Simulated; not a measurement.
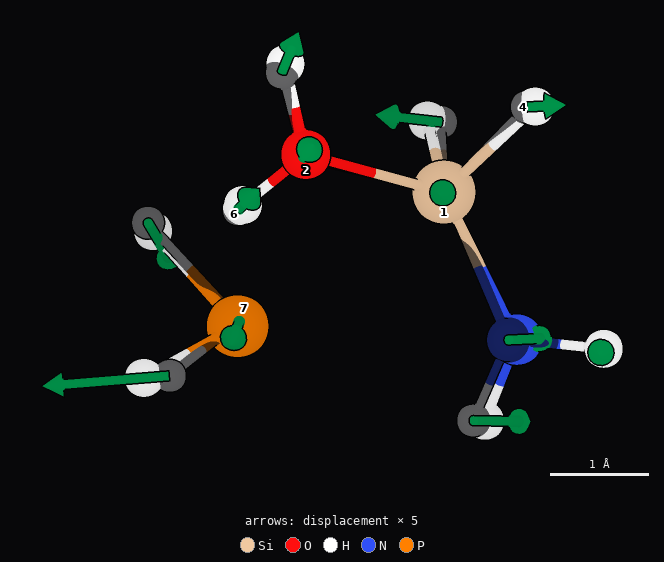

A constrained relaxation of SiPNH8O. The starting structure is drawn faded, the final one solid; green arrows show the displacements, magnified 5 times. The two geometries are superimposed by the best rigid fit.

A ball-and-stick model, seen at a tilt.

The reaction that was planned forms Si1–P7, O2–H6 and breaks Si1–O2, H6–P7 (atoms numbered from 1 in input order).

Computed with an electronic-structure code, RKS PBE0-D4/def2-SVP.

Input
```yaml
crystal:
  periodic: [false, false, false]
  atoms:
    - {symbol: Si, position_ang: [-0.885300, 0.110100, 0.379400]}
    - {symbol: O, position_ang: [0.204300, -1.365700, 0.412500]}
    - {symbol: H, position_ang: [-1.857400, 0.077800, -0.706300]}
    - {symbol: H, position_ang: [-1.634100, -0.423200, 1.542700]}
    - {symbol: N, position_ang: [-0.080500, 1.414100, 1.142600]}
    - {symbol: H, position_ang: [0.731600, -1.087900, -0.451100]}
    - {symbol: P, position_ang: [0.869400, 0.393200, -1.691600]}
    - {symbol: H, position_ang: [-0.093700, -2.275300, 0.560100]}
    - {symbol: H, position_ang: [0.516600, 2.010200, 0.591600]}
    - {symbol: H, position_ang: [-0.577200, 1.944600, 1.838600]}
    - {symbol: H, position_ang: [0.693400, -0.792400, -2.395100]}
    - {symbol: H, position_ang: [2.112900, -0.005600, -1.223300]}
basis:
  gaussian: {orbitals: def2-SVP}
hamiltonian: {xc: pbe0, dispersion: d4}
relax: {f_tol: 0.04, max_steps: 150, escape_saddle: false, constraints: [{distance: [0, 6]}, {distance: [1, 5]}, {distance: [0, 1]}, {distance: [5, 6]}]}
```

Launched with:
```bash
dft run in.yaml --threads 4 --pin off --events-out ev --progress --plain --max-ram 9574MiB
```

**Which element moves most?**

Hydrogen: up to 0.28 Å, against 0.18 Å for nitrogen.

**Describe the change and its energy.**

H11 moves most after the best rigid fit: 0.28 Å. Largest moves by element: H 0.28 Å, N 0.18 Å, P 0.16 Å, O 0.12 Å, Si 0.08 Å. Some distances before and after: P7–H11 1.390 → 1.429 Å, Si1–H3 1.458 → 1.489 Å, Si1–H4 1.483 → 1.509 Å, Si1–N5 1.712 → 1.699 Å. Among the angles between lasting bonds that change: O2–Si1–N5 109.0° → 117.7°, Si1–O2–H8 125.1° → 119.2°, H3–Si1–N5 131.5° → 125.5°. The energy falls by 19.0 kJ/mol in 5 accepted moves (6 points after the start). The largest force component left free by the constraints goes from 1 to 0.026 eV/Å. The line search rejected the trial step at point 4 of the run, counted from 0. The run took 13 s on 4 threads of Arm Neoverse V1, on a shared host.
